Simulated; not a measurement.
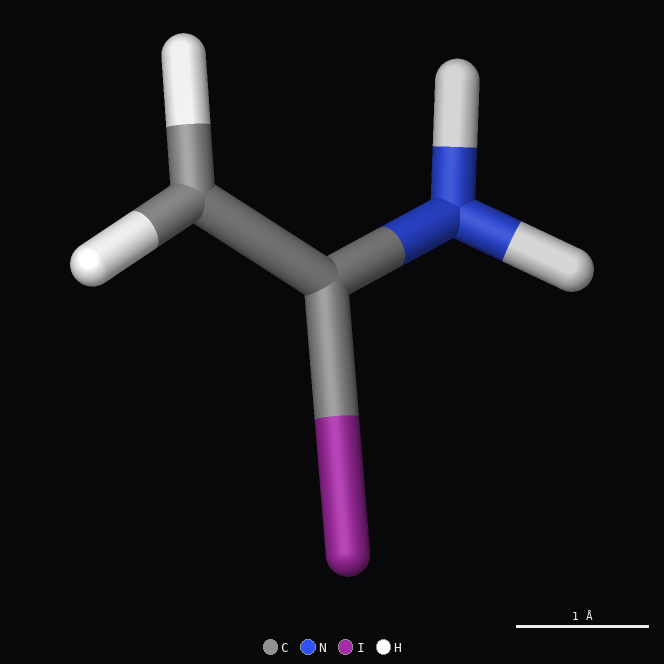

The picture shows the input geometry.

The calculation was set up as follows.

```yaml
crystal:
  periodic: [false, false, false]
  atoms:
    - {symbol: C, position_ang: [-0.284821, 1.172407, -0.132716]}
    - {symbol: C, position_ang: [-0.169656, -0.147759, -0.235770]}
    - {symbol: N, position_ang: [0.800814, -0.945498, 0.327126]}
    - {symbol: I, position_ang: [-1.485054, -1.223740, -1.465932]}
    - {symbol: H, position_ang: [-1.020738, 1.726438, -0.693169]}
    - {symbol: H, position_ang: [0.385920, 1.723318, 0.519597]}
    - {symbol: H, position_ang: [0.512401, -1.874647, 0.587134]}
    - {symbol: H, position_ang: [1.353332, -0.487721, 1.037929]}
basis:
  gaussian: {orbitals: def2-SVP}
magnetization: {spin_polarized: true, initial_magnetization: 0}
hamiltonian: {xc: {name: PBE}, dispersion: d4}
md: {timestep: 0.5 fs, n_steps: 20, ensemble: nve, temperature: 500, initial_velocities: maxwell_boltzmann, seed: 61}
```

Command:

```sh
dft run in.yaml --threads 2 --pin off --events-out ev --progress --plain --max-ram 4352MiB
```

Output (its end):

```
mean field -11721.50336321 eV, -430.7573034776 hartree, gradient 2.1e-5 eV, S^2 0.000000; 1 other end points of the search recorded, 0 dependent functions left out
the calculation of the forces begins
reference -11721.50339314 eV, -430.7573045777 hartree; 24, 24 occupied and 64, 64 virtual orbitals, 1036 factors
md step    20: t =    10.00 fs  T =   339.8 K  F+E_penalty+E_count = -11721.68137230 eV  E_kin = 0.263559 eV  conserved = -11721.41781283 eV  (32 SCF iters, 3 dispersion substeps)
Total energy: -11721.68140224 eV, -430.7638462912 hartree
Atom 0 at    -0.273369     1.194433    -0.110603 Å, force     0.048321    -0.995577    -0.369827 eV/Å
Atom 1 at    -0.146308    -0.163057    -0.197668 Å, force    -0.284257     1.483880    -0.104207 eV/Å
Atom 2 at     0.830573    -0.940255     0.339335 Å, force    -0.051516    -1.317257    -0.306549 eV/Å
Atom 3 at    -1.491113    -1.225421    -1.472391 Å, force    -0.057491    -0.106439     0.076030 eV/Å
Atom 4 at    -1.095795     1.542917    -0.713464 Å, force    -0.389244     0.938717    -0.263968 eV/Å
Atom 5 at     0.437035     1.899818     0.368387 Å, force    -0.234101    -0.412276     0.084023 eV/Å
Atom 6 at     0.500600    -1.852602     0.670025 Å, force     0.180568    -0.049816    -0.017466 eV/Å
Atom 7 at     1.323736    -0.444183     1.052518 Å, force     0.787721     0.458768     0.901965 eV/Å
Dipole moment:     0.200650    -0.101078     0.371690 e Å
```

The calculation finished and met its thresholds.

The calculation behind this (8 atoms in its input) needed 42 s of wall time on 2 threads of Arm Neoverse V2. The host was shared, and the program was a development build.
